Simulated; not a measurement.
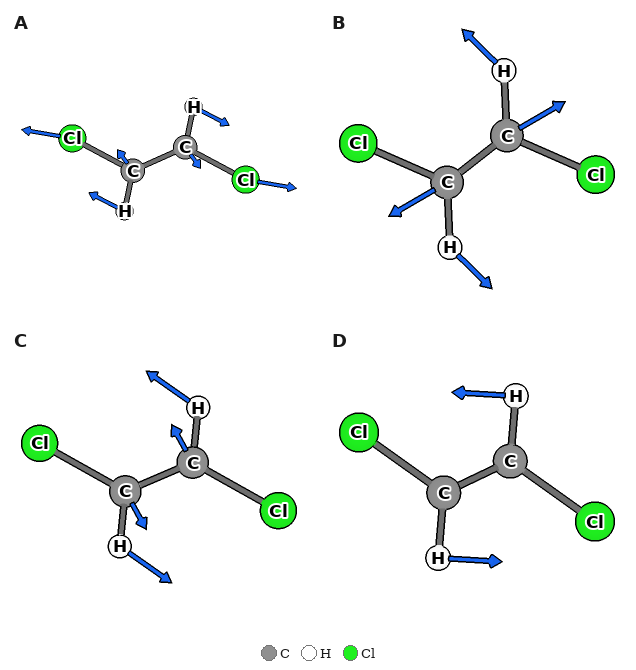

4 normal modes of one molecule or complex, as arrows. Harmonic vibrations computed with RKS PBE0-D4/def2-TZVP at a stationary point of the same level.

Match the panels to the wavenumbers 358 cm⁻¹, 873 cm⁻¹, 1299 cm⁻¹, 1669 cm⁻¹.

Answer. A: 358 cm⁻¹
B: 1669 cm⁻¹
C: 873 cm⁻¹
D: 1299 cm⁻¹, angle bending

The PBE0-D4/def2-TZVP vibrational analysis behind this (6 atoms in its input) needed 32 s on 4 threads (processor not recorded). The program was a development build.
